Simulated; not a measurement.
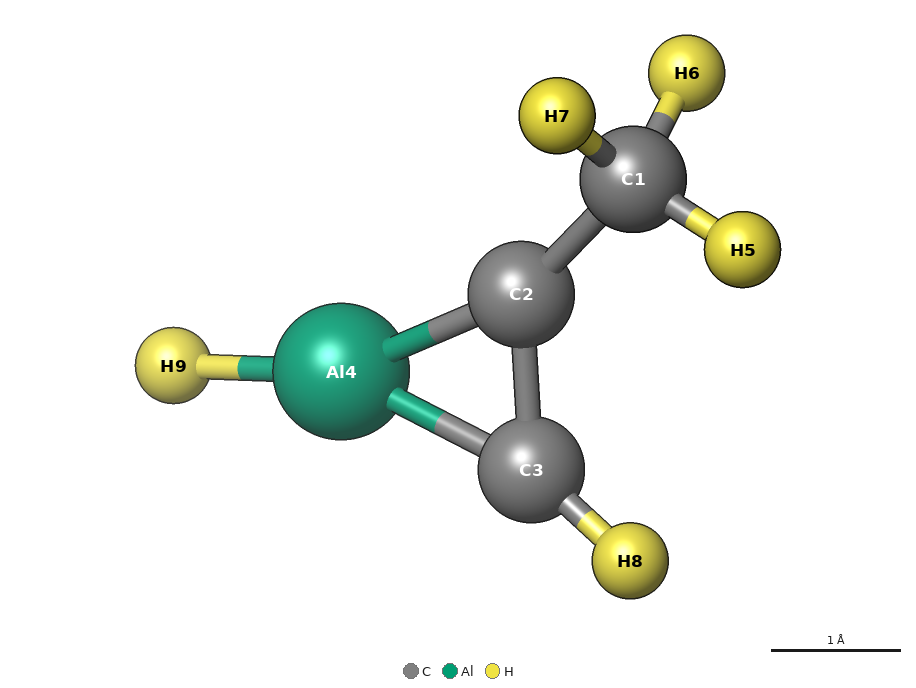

Computed geometry: PBE-D4/def2-SVP optimisation. No frequency run is at hand to confirm it as a minimum.

> How are the neighbours of atom 2 arranged?

C2 has 3 neighbours (C1 at 1.49, C3 at 1.38, Al4 at 1.89 Å); the arrangement is T-shaped.

> Describe the coordination of atom 1.

C1 has 4 neighbours (C2 at 1.49, H5 at 1.11, H6 at 1.11, H7 at 1.11 Å); the arrangement is tetrahedral.

> How are the neighbours of atom 3 arranged?

C3 has 3 neighbours (C2 at 1.38, Al4 at 1.87, H8 at 1.11 Å); the arrangement is T-shaped.

> What is the dihedral angle C1–C2–C3–Al4?

180° in size, that is anti.

Cost: a run of the calculation behind this (9 atoms in its input) took 8.5 s of wall time on 2 threads of Intel Xeon Platinum 8488C. The host was shared, and the program was a development build.
